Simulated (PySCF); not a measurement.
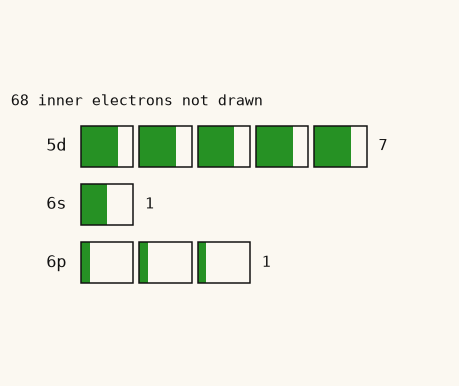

Fig. 1: The outer shells of the nominal configuration: a box for each of the 2l + 1 orbitals, shaded by the share of the shell that is filled, with the electron count at the right.

## Ir: atomic calculation

Ir, configuration 1s2 2s2 2p6 3s2 3p6 3d10 4s2 4p6 4d10 4f14 5s2 5p6 5d7 6s1 6p1, multiplicity 6. Computed at this level: unrestricted M06-L, ANO-RCC-VTZP, spin-free X2C-1e, Gaussian nucleus (PySCF).

The input:
```python
from pyscf import gto, scf, dft, mp, cc
import basis_set_exchange as bse
mol = gto.M(atom="Ir 0 0 0", charge=0, spin=5, symmetry="D2h",
            basis=gto.basis.parse(bse.get_basis("ANO-RCC-VTZP", elements=["Ir"], fmt="nwchem")),
            nucmod="G")
mf = dft.UKS(mol, xc="M06L").sfx2c1e()
mf.irrep_nelec = {'Ag': (12, 10), 'B1g': (3, 3), 'B2g': (3, 2), 'B3g': (3, 2), 'Au': (1, 1), 'B1u': (6, 6), 'B2u': (7, 6), 'B3u': (6, 6)}
mf.kernel()
```

The script is an equivalent of what the driver set up; the driver started from orbitals of its own, so the log can be shorter than this script's would be, and it computed the properties (radii, ⟨L²⟩, response) afterwards. It held the occupations shell by shell, which the script's counts by irreducible representation don't always enforce.

Hardware: 1 CPU thread, shared host.

The program's output (extracts):
```
damping factor = 0
level_shift factor = 0
DIIS = <class 'pyscf.scf.diis.CDIIS'>
diis_start_cycle = 1
diis_space = 10
diis_damp = 0
SCF conv_tol = 1e-09
SCF conv_tol_grad = None
number electrons alpha = 41  beta = 36
XC functionals = M06L
    Y. Zhao and D. G. Truhlar.,  J. Chem. Phys. 125, 194101 (2006)
    Y. Zhao and D. G. Truhlar.,  J. Chem. Phys. 125, 194101 (2006)
    Y. Zhao and D. G. Truhlar.,  Theor. Chem. Acc. 120, 215 (2008)
cycle= 1 E= -17828.1840479996  delta_E= -0.0157  |g|= 0.193  |ddm|= 0.382
cycle= 2 E= -17828.177035949  delta_E= 0.00701  |g|= 0.236  |ddm|= 0.59
cycle= 3 E= -17828.185415915  delta_E= -0.00838  |g|= 0.0455  |ddm|= 0.696
cycle= 4 E= -17828.188607523  delta_E= -0.00319  |g|= 0.0279  |ddm|= 0.485
cycle= 5 E= -17828.1891628359  delta_E= -0.000555  |g|= 0.02  |ddm|= 0.0456
cycle= 6 E= -17828.1896085587  delta_E= -0.000446  |g|= 0.00844  |ddm|= 0.13
cycle= 7 E= -17828.1893844447  delta_E= 0.000224  |g|= 0.0134  |ddm|= 0.128
cycle= 8 E= -17828.1897306322  delta_E= -0.000346  |g|= 0.00395  |ddm|= 0.0869
cycle= 9 E= -17828.1896078322  delta_E= 0.000123  |g|= 0.00779  |ddm|= 0.053
cycle= 10 E= -17828.1897464963  delta_E= -0.000139  |g|= 0.000686  |ddm|= 0.0578
cycle= 11 E= -17828.1897454443  delta_E= 1.05e-06  |g|= 0.000757  |ddm|= 0.00369
cycle= 12 E= -17828.1897474288  delta_E= -1.98e-06  |g|= 0.000369  |ddm|= 0.00952
cycle= 13 E= -17828.1897476373  delta_E= -2.08e-07  |g|= 6.03e-05  |ddm|= 0.00175
cycle= 14 E= -17828.1897476465  delta_E= -9.19e-09  |g|= 2.7e-05  |ddm|= 0.000535
cycle= 15 E= -17828.1897476472  delta_E= -6.91e-10  |g|= 5.76e-06  |ddm|= 0.000118
converged SCF energy = -17828.1897476472  <S^2> = 8.7539903  2S+1 = 6.0013299
```

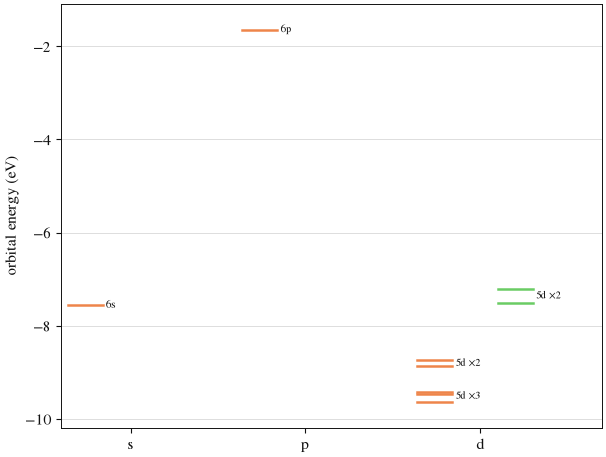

Fig. 2: Orbital energies of the mean field, from the top down to −9.63 eV, by angular momentum, α spin at the left of each column and β at the right; ×n counts the orbitals under one label. Empty levels that the record names by l alone aren't drawn. The highest filled orbital is 6p α at −1.64 eV, the lowest empty one s β at −7.30 eV.

Summary:

- outcome: converged
- total energy: −17828.1897 hartree
- ⟨S²⟩: 8.754
- ⟨L²⟩: 13.93
- SCF iterations: 15
- CPU time: 6.3 s (integrals apart)

Notes:

The driver held the occupations shell by shell, and empty s levels lie below the filled 5d. The script shown fixes the counts by irreducible representation only, so by itself it can fall to another configuration. This is not the ground configuration of the species. ⟨L²⟩ departs from that of the intended term, so the determinant mixes terms.
